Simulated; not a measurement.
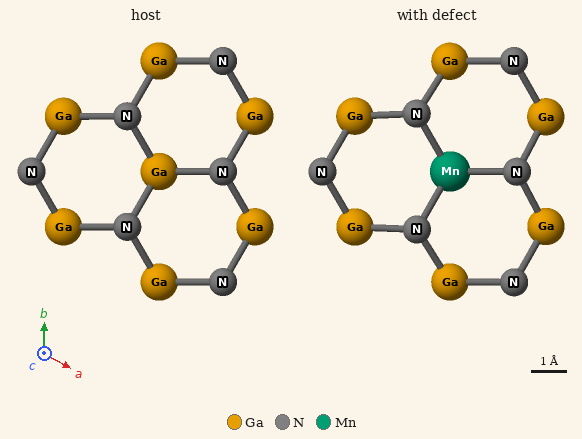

Left: perfect GaN. Right: the same region with one point defect, after relaxing the atoms in a supercell of 192 sites. The picture is a ball-and-stick view of the atoms within 4.6 Å of one point, in a slice 4.2 Å thick across the line of sight, seen along the c axis.

Method: DFT, PBEsol, PAW, plane waves. Settings: plane-wave cutoff 420 eV; k-point mesh 1 × 1 × 1; mesh shifted by (0.25, 0.25, 0.25); collinear spin. Fermi-Dirac smearing of 0.01 eV. A uniform background neutralises the charged cell. The axes drawn are those of the host's conventional cell.

Q: What kind of defect was made?

A: A gallium atom is replaced by manganese.

The charge state of the cell is −1.

Q: What does the relaxation do around it?

A: In the host the Ga atom has 4 N at 1.95 Å; the Mn atom ends with 4 N at 2.03 to 2.04 Å. Of the host's atoms, a nitrogen atom moves furthest from its site, by 0.10 Å. The cell's net moment is 5.00 μB.

Limits of the set-up: the cell is charged, on a uniform background, and energies carry no finite-size correction.

Time and hardware: the run behind this (192 atoms in its input, 3 SCF iterations) took 38 s of wall time on one NVIDIA GB300 GPU, with 8 threads of Arm Neoverse V2. The machine was shared with other jobs. The program was a development build.
